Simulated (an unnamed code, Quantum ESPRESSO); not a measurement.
# graphene, 3×3 cell, one C replaced by B: simulated STM images, part 2 of 4

What would a tunnelling microscope show on graphene, 3×3 cell, one C replaced by B at either bias?

Quantum ESPRESSO 7.5; plane-wave DFT, PBE, GBRV ultrasoft pseudopotentials; geometry and cross-check by the unnamed code with PAW datasets.

So far. Step 2 (Geometry from the unnamed code): The relaxation lowers the energy by 17 meV an atom.

**3. SCF with pw.x**

Both faces are alike, so no dipole correction is needed.

Level of this step: plane-wave DFT, PBE, GBRV ultrasoft pseudopotentials (Quantum ESPRESSO 7.5).

File scf.in:

```
&control
  prefix = 'scf'
  outdir = './out'
  pseudo_dir = './pseudo'
  calculation = 'scf'
  tprnfor = .true.
/
&system
  ibrav = 0
  nat = 18
  ntyp = 2
  ecutwfc = 40
  ecutrho = 200
  occupations = 'smearing'
  smearing = 'gaussian'
  degauss = 0.01
  nspin = 2
  starting_magnetization(1) = 0.17
/
&electrons
  conv_thr = 1e-07
  mixing_beta = 0.4
  electron_maxstep = 120
  mixing_mode = 'local-TF'
/
ATOMIC_SPECIES
  B   10.8100  b_pbe_v1.4.uspp.F.UPF
  C   12.0110  c_pbe_v1.2.uspp.F.UPF
CELL_PARAMETERS angstrom
  7.40099999999502 0.00000000000000 0.00000000000000
  -3.70049999999751 6.40945401340432 0.00000000000000
  0.00000000000000 0.00000000000000 15.00000000000000
ATOMIC_POSITIONS crystal
  B   0.222222222222 0.111111111111 0.500000000000
  C   0.220878583029 0.445364558749 0.500000000000
  C   0.220878583029 0.775514024280 0.500000000000
  C   0.557819309053 0.112454750304 0.500000000000
  C   0.557819309053 0.445364558749 0.500000000000
  C   0.555555555556 0.777777777778 0.500000000000
  C   0.887968774584 0.112454750304 0.500000000000
  C   0.888888888889 0.444444444444 0.500000000000
  C   0.887968774584 0.775514024280 0.500000000000
  C   0.106766707060 0.226566626273 0.500000000000
  C   0.111141561179 0.555570780590 0.500000000000
  C   0.106766707060 0.880200080787 0.500000000000
  C   0.453133252546 0.226566626273 0.500000000000
  C   0.444296704726 0.555260076118 0.500000000000
  C   0.444296704726 0.889036628608 0.500000000000
  C   0.777762552744 0.222191772154 0.500000000000
  C   0.777762552744 0.555570780590 0.500000000000
  C   0.778073257215 0.889036628608 0.500000000000
K_POINTS automatic
  4 4 1 0 0 0
```

Command:

```
$ OMP_NUM_THREADS=1 mpirun -n 4 pw.x -nk 1 -in scf.in > scf.out
```

The program printed:

```text
Program PWSCF v.7.5 starts
[citation notice left out]

     Parallel version (MPI & OpenMP), running on       4 processor cores
     Number of MPI processes:                 4
     Threads/MPI process:                     1

     MPI processes distributed on     1 nodes
[...]
Current dimensions of program PWSCF are:
     Max number of different atomic species (ntypx) = 10
     Max number of k-points (npk) =  40000
     Max angular momentum in pseudopotentials (lmaxx) =  4
     Message from routine setup:
     using ibrav=0 with symmetry is DISCOURAGED, use correct ibrav instead

     R & G space division:  proc/nbgrp/npool/nimage =       4
     Subspace diagonalization in iterative solution of the eigenvalue problem:
     a serial algorithm will be used

     Parallelization info
     --------------------
     sticks:   dense  smooth     PW     G-vecs:    dense   smooth      PW
     Min         678     540    145                57384    41008    5773
     Max         679     541    146                57389    41011    5782
     Sum        2713    2161    583               229543   164035   23117

     Using Slab Decomposition

     bravais-lattice index     =            0
     lattice parameter (alat)  =      13.9859  a.u.
     unit-cell volume          =    4801.7473 (a.u.)^3
     number of atoms/cell      =           18
     number of atomic types    =            2
     number of electrons       =        71.00
     number of Kohn-Sham states=           43
     kinetic-energy cutoff     =      40.0000  Ry
     charge density cutoff     =     200.0000  Ry
     scf convergence threshold =      1.0E-07
     mixing beta               =       0.4000
     number of iterations used =            8  local-TF  mixing
     Exchange-correlation= SLA  PW   PBE  PBE
                           (   1   4   3   4   0   0   0)

     celldm(1)=  13.985863  celldm(2)=   0.000000  celldm(3)=   0.000000
     celldm(4)=   0.000000  celldm(5)=   0.000000  celldm(6)=   0.000000

     crystal axes: (cart. coord. in units of alat)
               a(1) = (   1.000000   0.000000   0.000000 )
               a(2) = (  -0.500000   0.866025   0.000000 )
               a(3) = (   0.000000   0.000000   2.026753 )

     reciprocal axes: (cart. coord. in units 2 pi/alat)
               b(1) = (  1.000000  0.577350 -0.000000 )
               b(2) = (  0.000000  1.154701  0.000000 )
               b(3) = (  0.000000 -0.000000  0.493400 )

     PseudoPot. # 1 for B  read from file:
     ./pseudo/b_pbe_v1.4.uspp.F.UPF
     Pseudo is Ultrasoft + core correction, Zval =  3.0
     Generated by new atomic code, or converted to UPF format
     Using radial grid of  781 points,  4 beta functions with:
                l(1) =   0
                l(2) =   0
                l(3) =   1
                l(4) =   1
     Q(r) pseudized with  8 coefficients,  rinner =    1.100   1.100   1.100

     PseudoPot. # 2 for C  read from file:
     ./pseudo/c_pbe_v1.2.uspp.F.UPF
     Pseudo is Ultrasoft + core correction, Zval =  4.0
     Generated by new atomic code, or converted to UPF format
     Using radial grid of  721 points,  4 beta functions with:
                l(1) =   0
                l(2) =   0
                l(3) =   1
                l(4) =   1
     Q(r) pseudized with  8 coefficients,  rinner =    1.100   1.100   1.100

     atomic species   valence    mass     pseudopotential
     B                 3.00    10.81000     B ( 1.00)
     C                 4.00    12.01100     C ( 1.00)

     Starting magnetic structure
     atomic species   magnetization
     B               0.170
     C               0.000

     12 Sym. Ops. (no inversion) found ( 8 have fractional translation)

   Cartesian axes

     site n.     atom                  positions (alat units)
         1        B      tau(   1) = (   0.1666667   0.0962250   1.0133766  )
         2        C      tau(   2) = (  -0.0018037   0.3856970   1.0133766  )
         3        C      tau(   3) = (  -0.1668784   0.6716148   1.0133766  )
         4        C      tau(   4) = (   0.5015919   0.0973887   1.0133766  )
         5        C      tau(   5) = (   0.3351370   0.3856970   1.0133766  )
         6        C      tau(   6) = (   0.1666667   0.6735753   1.0133766  )
         7        C      tau(   7) = (   0.8317414   0.0973887   1.0133766  )
         8        C      tau(   8) = (   0.6666667   0.3849002   1.0133766  )
         9        C      tau(   9) = (   0.5002118   0.6716148   1.0133766  )
        10        C      tau(  10) = (  -0.0065166   0.1962125   1.0133766  )
        11        C      tau(  11) = (  -0.1666438   0.4811384   1.0133766  )
        12        C      tau(  12) = (  -0.3333333   0.7622756   1.0133766  )
        13        C      tau(  13) = (   0.3398499   0.1962125   1.0133766  )
        14        C      tau(  14) = (   0.1666667   0.4808693   1.0133766  )
        15        C      tau(  15) = (  -0.0002216   0.7699283   1.0133766  )
        16        C      tau(  16) = (   0.6666667   0.1924237   1.0133766  )
        17        C      tau(  17) = (   0.4999772   0.4811384   1.0133766  )
        18        C      tau(  18) = (   0.3335549   0.7699283   1.0133766  )

     number of k points=     4  Gaussian smearing, width (Ry)=  0.0100
                       cart. coord. in units 2pi/alat
        k(    1) = (   0.0000000   0.0000000   0.0000000), wk =   0.0625000
        k(    2) = (   0.0000000   0.2886751   0.0000000), wk =   0.3750000
        k(    3) = (   0.0000000  -0.5773503   0.0000000), wk =   0.1875000
        k(    4) = (   0.2500000   0.4330127   0.0000000), wk =   0.3750000

     Dense  grid:   229543 G-vectors     FFT dimensions: (  72,  72, 128)

     Smooth grid:   164035 G-vectors     FFT dimensions: (  60,  60, 120)

     Generating pointlists ...
     new r_m :   0.0825 (alat units)  1.1537 (a.u.) for type    1
     new r_m :   0.0782 (alat units)  1.0935 (a.u.) for type    2

     Initial potential from superposition of free atoms

     starting charge      70.9990, renormalised to      71.0000

     negative rho (up, down):  1.179E-03 1.187E-03
     Starting wfcs are   72 randomized atomic wfcs

     Self-consistent Calculation

     iteration #  1     ecut=    40.00 Ry     beta= 0.40
     Davidson diagonalization with overlap
     ethr =  1.00E-02,  avg # of iterations =  2.0

[...]
absolute magnetization    =     0.00 Bohr mag/cell

     iteration # 12     ecut=    40.00 Ry     beta= 0.40
[...]
negative rho (up, down):  7.100E-04 7.103E-04

[...]
total energy              =    -201.63570218 Ry
     estimated scf accuracy    <       0.00000761 Ry

     total magnetization       =    -0.00 Bohr mag/cell
     absolute magnetization    =     0.00 Bohr mag/cell

     iteration # 13     ecut=    40.00 Ry     beta= 0.40
[...]
negative rho (up, down):  5.094E-04 5.095E-04

[...]
total energy              =    -201.63570788 Ry
     estimated scf accuracy    <       0.00000212 Ry

     total magnetization       =    -0.00 Bohr mag/cell
     absolute magnetization    =     0.00 Bohr mag/cell

     iteration # 14     ecut=    40.00 Ry     beta= 0.40
[...]
negative rho (up, down):  4.405E-04 4.405E-04

[...]
total energy              =    -201.63570883 Ry
     estimated scf accuracy    <       0.00000051 Ry

     total magnetization       =    -0.00 Bohr mag/cell
     absolute magnetization    =     0.00 Bohr mag/cell

     iteration # 15     ecut=    40.00 Ry     beta= 0.40
[...]
negative rho (up, down):  4.402E-04 4.402E-04

     Magnetic moment per site  (integrated on atomic sphere of radius R)
     atom   1 (R=0.082)  charge=  1.0127  magn= -0.0000
     atom   2 (R=0.078)  charge=  1.6643  magn=  0.0000
     atom   3 (R=0.078)  charge=  1.6643  magn=  0.0000
     atom   4 (R=0.078)  charge=  1.6643  magn=  0.0000
     atom   5 (R=0.078)  charge=  1.6643  magn=  0.0000
     atom   6 (R=0.078)  charge=  1.6486  magn=  0.0000
     atom   7 (R=0.078)  charge=  1.6643  magn=  0.0000
     atom   8 (R=0.078)  charge=  1.6533  magn=  0.0000
     atom   9 (R=0.078)  charge=  1.6643  magn=  0.0000
     atom  10 (R=0.078)  charge=  1.6744  magn= -0.0000
     atom  11 (R=0.078)  charge=  1.6684  magn= -0.0000
     atom  12 (R=0.078)  charge=  1.6744  magn= -0.0000
     atom  13 (R=0.078)  charge=  1.6744  magn= -0.0000
     atom  14 (R=0.078)  charge=  1.6458  magn= -0.0000
     atom  15 (R=0.078)  charge=  1.6458  magn= -0.0000
     atom  16 (R=0.078)  charge=  1.6684  magn= -0.0000
     atom  17 (R=0.078)  charge=  1.6684  magn= -0.0000
     atom  18 (R=0.078)  charge=  1.6458  magn= -0.0000

[...]
End of self-consistent calculation

 ------ SPIN UP ------------

          k = 0.0000 0.0000 0.0000 ( 20475 PWs)   bands (ev):

   -21.0899 -18.7844 -18.7538 -18.7538 -18.4247 -18.4247 -16.9971 -14.3621
   -14.1413 -14.1413 -13.2336 -12.1616 -12.1616 -11.3471 -11.3471 -11.3216
   -10.7021 -10.7021  -9.2659  -9.1926  -7.6327  -7.5979  -7.5979  -7.4097
    -6.4926  -6.4510  -6.4510  -6.3865  -6.3865  -6.2550  -6.2550  -5.2237
    -4.0233  -4.0233  -1.7296  -1.6276  -1.6276  -0.9401   1.4621   2.3158
     2.6567   3.0412   3.1796

          k = 0.0000 0.2887 0.0000 ( 20502 PWs)   bands (ev):

   -20.9445 -19.6924 -19.0855 -18.6621 -17.7911 -17.6105 -16.5078 -15.4896
   -14.8903 -13.5441 -13.3342 -12.9857 -12.1056 -11.3904 -11.2578 -11.1008
    -9.8982  -9.6043  -9.0797  -8.2837  -8.2450  -8.0889  -7.8613  -7.5727
    -7.3672  -6.8896  -6.7826  -6.5786  -6.2315  -5.4928  -5.3242  -4.6149
    -4.5185  -4.2985  -3.0534  -2.5886  -0.3582  -0.0203   1.2216   1.6853
     2.1322   2.4028   2.5893

          k = 0.0000-0.5774 0.0000 ( 20498 PWs)   bands (ev):

   -20.6408 -20.2764 -19.2375 -18.7585 -16.7879 -16.7072 -16.6996 -16.3070
   -15.1403 -14.4541 -13.2178 -13.0909 -12.5886 -11.7316  -9.8469  -9.7367
    -9.6878  -9.3392  -9.0732  -8.6528  -8.4703  -8.3390  -8.1457  -7.7503
    -7.6142  -7.0663  -6.7331  -6.6516  -5.9100  -5.6923  -4.6589  -4.4362
    -4.4335  -4.3005  -4.1592  -3.1935   0.1006   0.7352   0.8844   1.0668
     1.5736   2.3308   2.3784

          k = 0.2500 0.4330 0.0000 ( 20548 PWs)   bands (ev):

   -20.6736 -20.1500 -19.5690 -18.0853 -17.7824 -16.7489 -16.4265 -15.7568
   -15.0968 -14.3568 -14.0660 -13.2346 -11.9524 -10.9598 -10.6856 -10.1605
    -9.6734  -9.2354  -8.8249  -8.7246  -8.4102  -8.2451  -8.0764  -7.8311
    -7.6417  -7.1514  -6.6597  -6.3147  -5.7885  -5.5568  -5.3842  -4.7929
    -4.4439  -4.2011  -3.7381  -2.9954  -0.0684   0.2736   0.6082   1.3720
     2.1310   2.8151   2.9737

 ------ SPIN DOWN ----------

          k = 0.0000 0.0000 0.0000 ( 20475 PWs)   bands (ev):

   -21.0899 -18.7844 -18.7538 -18.7538 -18.4247 -18.4247 -16.9971 -14.3621
   -14.1413 -14.1413 -13.2337 -12.1616 -12.1616 -11.3471 -11.3471 -11.3216
   -10.7021 -10.7021  -9.2659  -9.1926  -7.6327  -7.5979  -7.5979  -7.4097
    -6.4926  -6.4510  -6.4510  -6.3865  -6.3865  -6.2550  -6.2550  -5.2237
    -4.0233  -4.0233  -1.7296  -1.6276  -1.6276  -0.9401   1.4621   2.3158
     2.6567   3.0412   3.1796

          k = 0.0000 0.2887 0.0000 ( 20502 PWs)   bands (ev):

   -20.9445 -19.6924 -19.0855 -18.6621 -17.7911 -17.6105 -16.5078 -15.4897
   -14.8903 -13.5441 -13.3342 -12.9857 -12.1056 -11.3904 -11.2578 -11.1008
    -9.8982  -9.6043  -9.0797  -8.2837  -8.2450  -8.0889  -7.8613  -7.5727
    -7.3673  -6.8896  -6.7826  -6.5786  -6.2315  -5.4928  -5.3242  -4.6149
    -4.5185  -4.2985  -3.0534  -2.5886  -0.3582  -0.0203   1.2216   1.6853
     2.1322   2.4028   2.5893

[...]
the Fermi energy is    -2.7887 ev

!    total energy              =    -201.63570888 Ry
     estimated scf accuracy    <       0.00000004 Ry
     smearing contrib. (-TS)   =      -0.00050147 Ry
     internal energy E=F+TS    =    -201.63520741 Ry

     The total energy is F=E-TS. E is the sum of the following terms:
     one-electron contribution =   -1374.78475616 Ry
     hartree contribution      =     700.24788337 Ry
     xc contribution           =     -64.94102367 Ry
     ewald contribution        =     537.84268904 Ry

     total magnetization       =    -0.00 Bohr mag/cell
     absolute magnetization    =     0.00 Bohr mag/cell

     convergence has been achieved in  15 iterations

     negative rho (up, down):  4.402E-04 4.402E-04

     Forces acting on atoms (cartesian axes, Ry/au):

     atom    1 type  1   force =     0.00000000    0.00000000    0.00000000
     atom    2 type  2   force =     0.00083531   -0.00043000    0.00000000
     atom    3 type  2   force =     0.00004526    0.00093840   -0.00000000
     atom    4 type  2   force =    -0.00079005   -0.00050840   -0.00000000
     atom    5 type  2   force =    -0.00083531   -0.00043000   -0.00000000
     atom    6 type  2   force =     0.00000000    0.00000000    0.00000000
     atom    7 type  2   force =     0.00079005   -0.00050840    0.00000000
     atom    8 type  2   force =    -0.00000000    0.00000000    0.00000000
     atom    9 type  2   force =    -0.00004526    0.00093840    0.00000000
     atom   10 type  2   force =     0.00055155   -0.00031844    0.00000000
     atom   11 type  2   force =    -0.00019613   -0.00011324   -0.00000000
     atom   12 type  2   force =     0.00000000    0.00063688    0.00000000
     atom   13 type  2   force =    -0.00055155   -0.00031844   -0.00000000
     atom   14 type  2   force =     0.00000000    0.00025776    0.00000000
     atom   15 type  2   force =     0.00022323   -0.00012888    0.00000000
     atom   16 type  2   force =     0.00000000    0.00022647    0.00000000
     atom   17 type  2   force =     0.00019613   -0.00011324    0.00000000
     atom   18 type  2   force =    -0.00022323   -0.00012888   -0.00000000

     Total force =     0.002620     Total SCF correction =     0.000187

[...]
=------------------------------------------------------------------------------=
   JOB DONE.
=------------------------------------------------------------------------------=
```

Read from the output:

| Item | Value |
| --- | --- |
| free energy | -2743.3936 eV |
| energy at zero smearing | -2743.3902 eV |
| Fermi energy | -2.789 eV |

**4. Potential by pp.x**

The electrostatic potential (plot_num = 11) is written and averaged over planes.

File pot.in:

```
&inputpp
  prefix = 'scf'
  outdir = './out'
  filplot = 'pot.dat'
  plot_num = 11
/
```

Command:

```
$ OMP_NUM_THREADS=1 mpirun -n 4 pp.x -in pot.in > pot.out
```

The program printed:

```text
[banner, memory and clock lines left out]
Program POST-PROC v.7.5 starts

          URL

     ./out/scf.save/

     IMPORTANT: XC functional enforced from input :
     Exchange-correlation= PBE
                           (   1   4   3   4   0   0   0)
     Any further DFT definition will be discarded
     Please, verify this is what you really want

     negative rho (up, down):  4.402E-04 4.402E-04

     Calling punch_plot, plot_num =  11
     Writing data to file  pot.dat
     Message from routine chdens:
     namelist plot not found or invalid, exiting
```

Numbers from this step:

```
work function of the upper face                                       : 5.283 eV
slope of the potential above                                          : -1.71e-5 eV/Å
upper vacuum line continued to the top atoms, over the Fermi level    : 5.283 eV
work function of the lower face                                       : 5.283 eV
slope of the potential below                                          : -5.38e-5 eV/Å
lower vacuum line continued to the bottom atoms, over the Fermi level : 5.283 eV
```

Electrostatic potential energy of an electron; zero at the Fermi level. The potential energy, planar mean by z:

```csv
z (Å),"potential energy, planar mean (eV)"
0,5.28
1,5.28
2,5.28
3,5.28
4,5.28
5,5.27
6,4.85
7,-7.97
8,-7.97
9,4.85
10,5.27
11,5.28
12,5.28
13,5.28
14,5.28
```

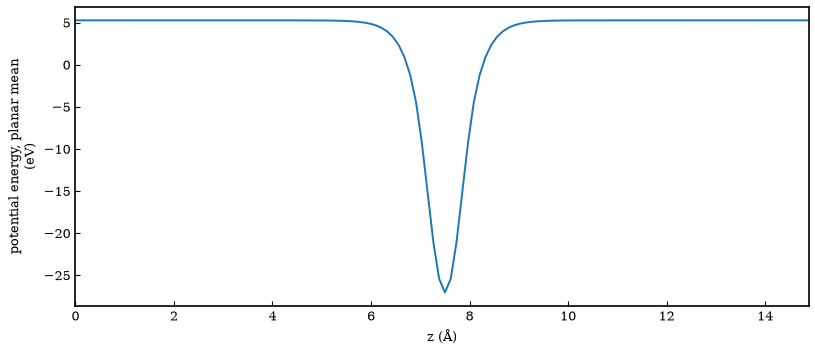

Potential energy, planar mean against z.

The vacuum is flat to 0.1 meV/Å, so its level is well defined. Inside the slab the curve depends on the local part of the pseudopotentials; only the vacuum level has a meaning of its own.

(Part 2 of 4 ends here.)

[Logs are printed without paths, hosts, clocks, repeated set-up lines and the standing remarks that a program may print on its own settings, such as how far it seeks lower states.]

[Hosts, paths, dates, database ids (printed as entryN), source tags and the programs' standing remarks are cut or masked in the printed files.]

[Maps of the electrostatic potential energy from the unnamed code leave out the sawtooth potential of an applied field or a dipole correction, so their vacuum need not be flat; planar profiles and work functions include it.]
